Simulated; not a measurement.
```sh
dft run in.yaml --threads 2 --pin off --events-out ev --progress --plain --max-ram 4352MiB
```

```yaml
crystal:
  periodic: [false, false, false]
  atoms:
    - {symbol: C, position_ang: [-1.385866, -1.186406, -0.857361]}
    - {symbol: Si, position_ang: [-0.315412, -0.089919, -0.201348]}
    - {symbol: C, position_ang: [1.061181, 0.525079, 0.659825]}
    - {symbol: H, position_ang: [-2.286550, -0.951517, -1.423155]}
    - {symbol: H, position_ang: [1.953084, 0.847507, 0.131785]}
    - {symbol: H, position_ang: [0.973562, 0.855257, 1.690255]}
basis:
  gaussian: {orbitals: "def2-TZVPPD.json"}
total_charge: -1
hamiltonian: {xc: pbe, dispersion: d4}
```

What structure does this define?

It has 6 atoms: 2 carbon, 3 hydrogen and 1 silicon (C₂H₃Si⁻). This geometry has Cs symmetry. Coordination, clear cases only: 1 C bent; 1 Si bent.

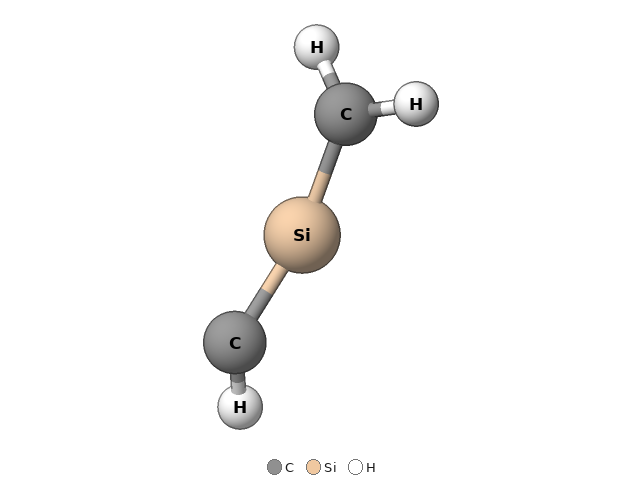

Run time: the PBE-D4/def2-TZVPPD run behind this (6 atoms in its input) took 1.6 s on 2 threads of Arm Neoverse V1. The host was shared, and the program was a development build.
